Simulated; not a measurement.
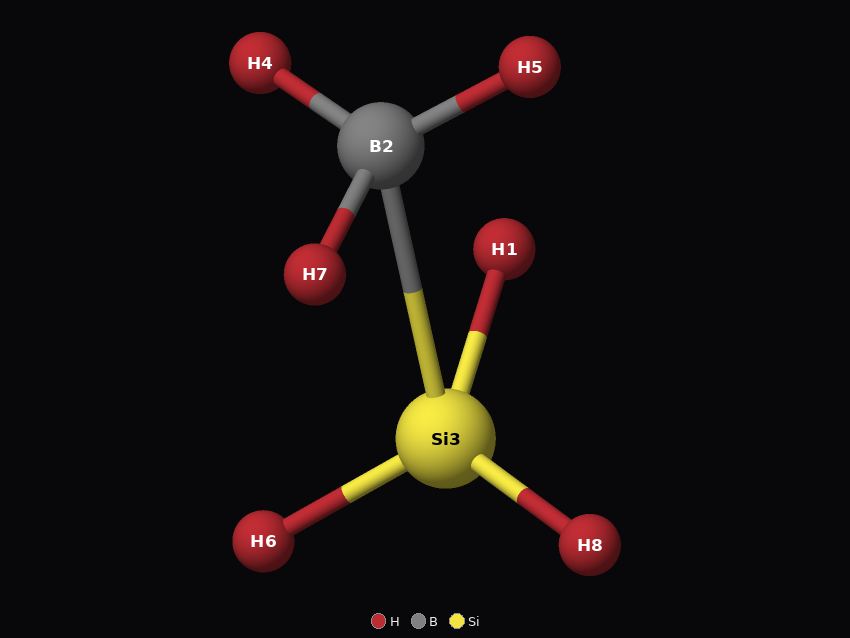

The species is neutral and a spin doublet. Sticks follow a distance rule. Harmonic vibrations computed with UKS PBE0-D4/def2-TZVP at a stationary point of the same level.

### Is this a minimum or a saddle point?

A first-order saddle point: one imaginary frequency, 1019i cm⁻¹.

### How many vibrational modes are there, and where do they lie?

18 modes: 1019i, 84, 364, 382, 450, 628, 694, 882, 894, 930, 1071, 1146, 2221, 2298, 2323, 2371, 2587, 2677 cm⁻¹.

The PBE0-D4/def2-TZVP vibrational analysis behind this (8 atoms in its input) took 45 s on 2 threads of Arm Neoverse V2. The host was shared with other jobs. The program was a development build.
